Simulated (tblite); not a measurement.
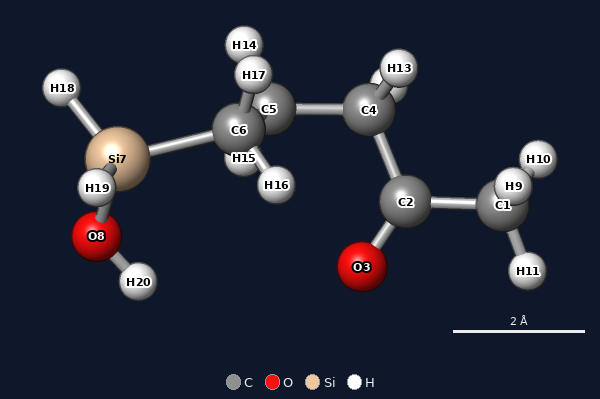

Figure 1. The structure (ball-and-stick view, seen at a tilt; atoms are numbered from 1 in the order of the input). Bond lengths as drawn: C–C 1.51 to 1.53 Å, C–H 1.09 Å, C–O 1.21 Å, C–Si 1.90 Å, H–O 0.95 Å, H–Si 1.46 to 1.47 Å and O–Si 1.62 Å.

**C₅H₁₂O₂Si: frequency calculation**

C₅H₁₂O₂Si, computed with GFN2-xTB harmonic vibrations, gas phase (tblite 0.8.0).

The input
```
{"job": {"kind": "ir", "xc": "GFN2-xTB", "basis": "xTB"}, "charge": 0, "multiplicity": 1}
C     -2.497954    -1.744922    -0.849127
C     -1.076800    -1.245196    -0.757664
O     -0.426762    -0.959885    -1.731999
C     -0.541332    -1.139748     0.655344
C      0.709392    -0.264857     0.732589
C      0.389517     1.210728     0.502539
Si     1.944608     2.241229     0.120864
O      2.773545     1.559249    -1.098133
H     -3.169038    -0.953573    -0.518450
H     -2.645553    -2.605082    -0.200904
H     -2.741241    -2.004147    -1.876197
H     -0.304511    -2.158992     0.976856
H     -1.325829    -0.761412     1.313935
H      1.187462    -0.388619     1.705909
H      1.408247    -0.615143    -0.029419
H     -0.294365     1.290734    -0.345816
H     -0.146728     1.604460     1.366439
H      2.906907     2.220491     1.215859
H      1.525088     3.599692    -0.235704
H      2.320199     1.125671    -1.817833
```

The first line tells a small driver script what to run in tblite; the rest is the geometry in Å.

Launched with:
```bash
OMP_NUM_THREADS=1 python <driver script> task.json out
```

Log
```
mode    cm-1     km/mol
  1      -4.5      2.77
  2      40.4      2.53
  3      67.2      1.44
  4     106.0      0.54
  5     124.9      4.23
  6     157.1      2.29
  7     226.1     65.30
  8     239.7     13.23
  9     288.7     58.85
 10     308.4     22.62
 11     428.0      0.93
 12     475.2      0.33
 13     513.0     81.56
 14     591.6     16.24
 15     601.5     16.81
 16     685.3     25.14
 17     730.3     44.84
 18     754.1     67.29
 19     786.3    212.13
 20     810.6     31.05
 21     821.6    279.25
 22     845.6    142.70
 23     907.7    167.15
 24     948.1     21.73
 25     967.7     34.02
 26     988.8      9.30
 27    1049.7     24.61
 28    1090.6     13.06
 29    1139.5     17.37
 30    1157.6     59.19
 31    1168.8     76.47
 32    1261.3      9.96
 33    1278.5      2.99
 34    1322.3     28.03
 35    1358.7      7.29
 36    1368.9     33.38
 37    1434.6      8.43
 38    1454.0     11.65
 39    1462.6      8.20
 40    1483.6      0.81
 41    1495.4      0.22
 42    1771.4    285.37
 43    2232.2    391.19
 44    2306.8    251.06
 45    2942.1     20.21
 46    2962.7     17.49
 47    2974.5     22.65
 48    2981.2     48.97
 49    2990.4     28.23
 50    2994.8     77.04
 51    3017.8     10.61
 52    3038.3     10.84
 53    3054.7     15.37
 54    3649.3     19.95
```

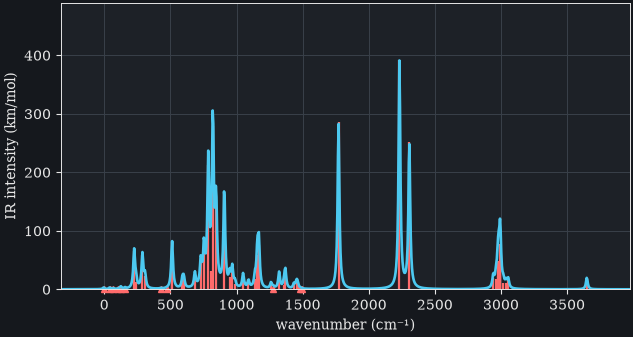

Figure 2. Harmonic infrared spectrum, unscaled: sticks (degenerate modes added up, dark ones marked on the axis) with a Lorentzian envelope of 16 cm⁻¹ full width, scaled to the tallest stick. 54 modes from 4i to 3649 cm⁻¹, none imaginary beyond the noise of the force constants (under 8i cm⁻¹). The strongest line is at 2232 cm⁻¹ (391 km/mol).

Results in brief

```csv
quantity,value
outcome,converged
total energy,−727.2726 eV
zero-point energy,99.8640 kcal/mol
hardware,"1 CPU thread, shared host"
wall time,2.4 s
peak memory,0.18 GiB
```

Hardware used: one thread of Intel Xeon at 2.5 GHz. The machine was shared with other jobs.
